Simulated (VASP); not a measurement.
# 1T-HfS₂ monolayer: electron bands under strain

1T-HfS₂ monolayer; a = 3.602 Å in the plane. A PBE calculation with spin–orbit coupling by VASP (a plane-wave cutoff of 350 eV and 12 × 12 × 1 k-points). Changes of the cell edges count from the unstrained cell. Each panel has its zero at its own valence-band top.

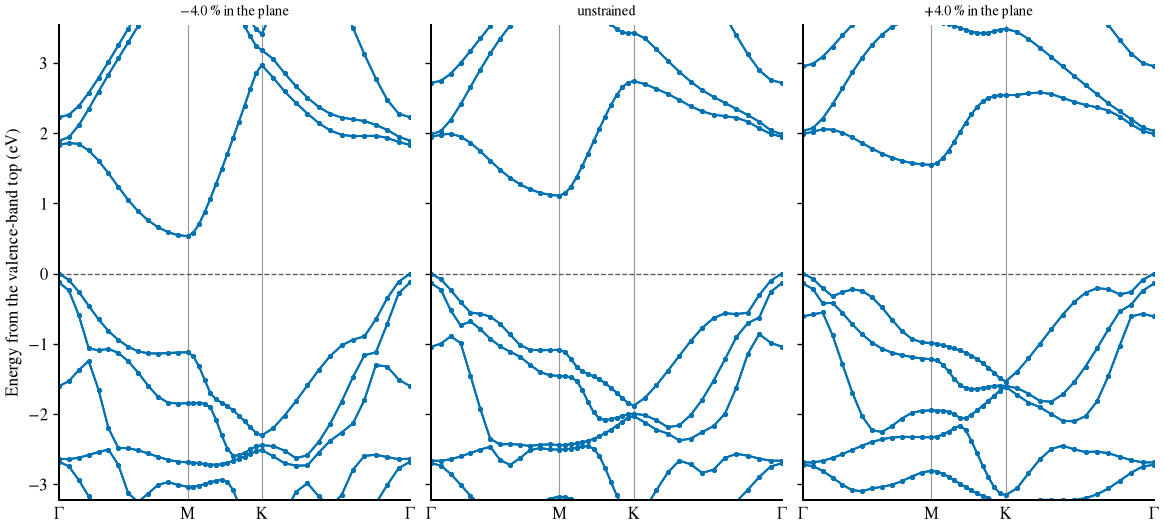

| cell | gap on the path (eV) | smallest vertical gap (eV) | valence top | conduction bottom |
| --- | --- | --- | --- | --- |
| −4.0 % in the plane | 0.53 | 1.65 | Γ | M |
| unstrained | 1.11 | 1.95 | Γ | M |
| +4.0 % in the plane | 1.55 | 1.99 | Γ | M |

The gap on this path is largest at +4.0 % in the plane, 1.55 eV, and smallest at −4.0 % in the plane, 0.53 eV. Gaps from PBE tend to fall short of measured ones, often by a third or more.

Wall times of the underlying runs (VASP, SCF and bands, PBE+D3(BJ), spin-orbit, HfS2, 3 atoms, k-mesh 12×12×1, cutoff 350 eV): 3 runs, 44 to 50 s each, on 4 MPI ranks of AMD EPYC 9R45 (Zen 5), shared host.
